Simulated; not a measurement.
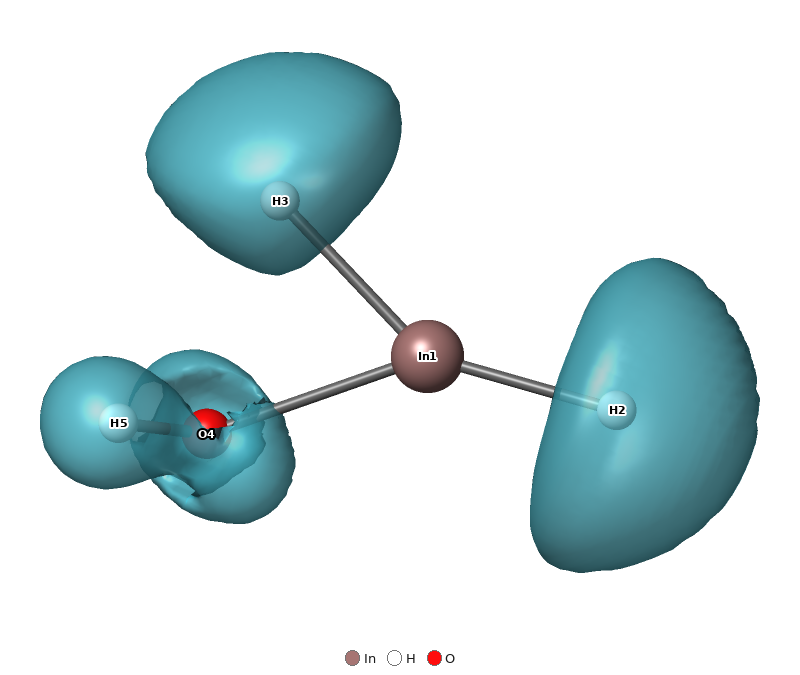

H₃InO (charge +1, doublet). Isosurface of the electron localisation function at 0.8 (cyan), seen across its widest extent. Only the valence region is drawn (cores and ρ < 0.01 e/Å³ removed).

Geometry: PBE-D4/def2-TZVP; core potentials replace the inner electrons of In.

Computed with UKS PBE0-D4/def2-TZVP.

```xyz
5

In    0.7167    0.4065   -0.1166
H     2.3659    0.6646   -0.2565
H    -0.9791    1.0707   -0.0810
O    -0.7593   -1.0086   -0.1637
H    -1.3442   -1.1331    0.6177
```

**What do the ELF domains correspond to?**

The surface consists of two regions around hydrogen nuclei and one joined region spread over several atoms (H, O), in which their bonds and any lone pairs are merged.

Values along some short contacts:
In–O (2.05 Å): the ELF peaks at about 0.85 in the valence shell of O, 0.6 Å from its nucleus, and drops to about 0.15 between the two atoms. O–H (0.98 Å): the ELF climbs to about 1 towards the hydrogen, as it does in any bond to H; a covalent bond by its length.

Time and hardware: the PBE0-D4/def2-TZVP single point behind this (5 atoms in its input) took 0.9 s (wall time) on 4 threads of Arm Neoverse V2. The command was `dft run in.yaml --threads 4 --pin off --events-out ev --progress --plain --max-ram 3916MiB`. The host was shared, and the program was a development build.
